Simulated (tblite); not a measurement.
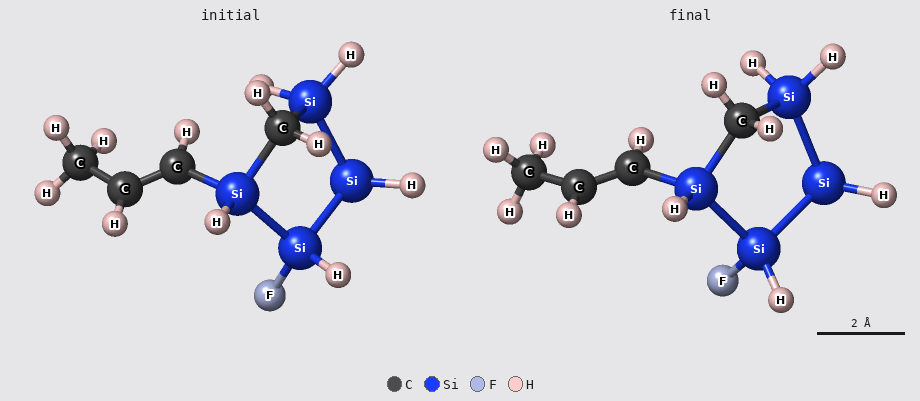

The structure of C₄H₁₃FSi₄ before (left) and after (right) a relaxation, at one scale.

A ball-and-stick model, seen face on.

Method: tblite, GFN2-xTB geometry optimisation, gas phase. 

### Summarise the run.

After 144 geometry steps the energy has fallen by 20.9 kcal/mol. The largest move after the best rigid fit is that of an H atom, 0.92 Å. Largest moves by element: H 0.92 Å, Si 0.45 Å, F 0.45 Å, C 0.36 Å. Some distances before and after: Si–Si 2.209 → 2.332 Å, Si–Si 2.238 → 2.335 Å, Si–Si 2.256 → 2.331 Å, F–Si 1.682 → 1.630 Å. Bond angles that change, for instance: F–Si–H 113.6° → 98.9°, Si–Si–H 107.3° → 119.0°, Si–C–Si 105.1° → 116.0°. Groups turn about C–C by about 25°, Si–Si by about 20°.

Run time: the GFN2-xTB geometry optimisation behind this (22 atoms in its input) took 3.2 s on one thread of Arm Neoverse N1, with a peak memory of 0.18 GiB. The host was shared with other jobs, which can slow a run.
